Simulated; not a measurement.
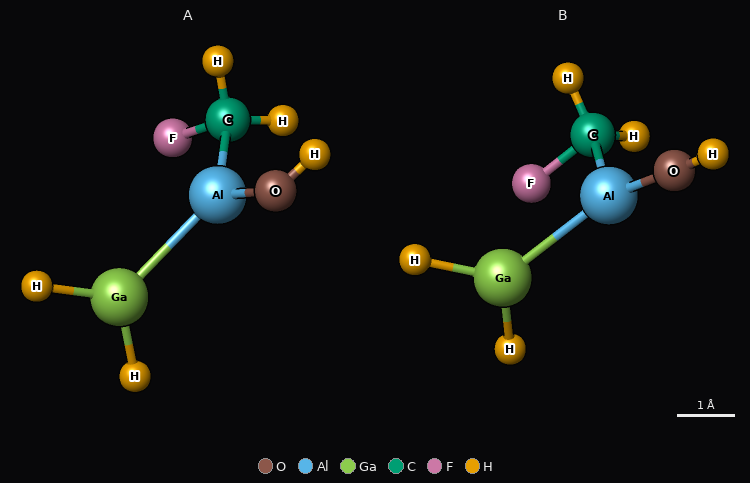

Two geometries of CH5AlFGaO, drawn at one scale. One is the start of a relaxation, the other its converged end. Style: ball-and-stick. Shown from a free direction.

Method: RKS PBE0-D4/def2-TZVP. Set-up: force threshold 0.005 eV/Å; at most 150 steps.

Question: Which geometry has the lower energy?

Answer: Structure A is the relaxed one. The start comes from GFN2-xTB. After 18 accepted moves (19 points after the start) the energy has fallen by 6.87 kcal/mol. The largest force component goes from 1.2 to 0.0025 eV/Å. The line search rejected the trial step at point 13 of the run, counted from 0. The largest move after the best rigid fit is that of the F atom, 1.04 Å. Largest moves by element: F 1.04 Å, H 0.75 Å, O 0.57 Å, Al 0.50 Å, Ga 0.45 Å, C 0.34 Å. Some distances before and after: F–Ga 2.280 → 3.765 Å, Al–C 2.096 → 1.990 Å, Al–O 1.637 → 1.701 Å, C–F 1.458 → 1.408 Å. Bond angles that change, for instance: Al–O–H 176.9° → 126.1°, Ga–Al–C 86.0° → 120.6°, O–Al–Ga 153.2° → 119.2°. Cost: 94 s on 4 threads of Arm Neoverse V2, with other jobs on the host.
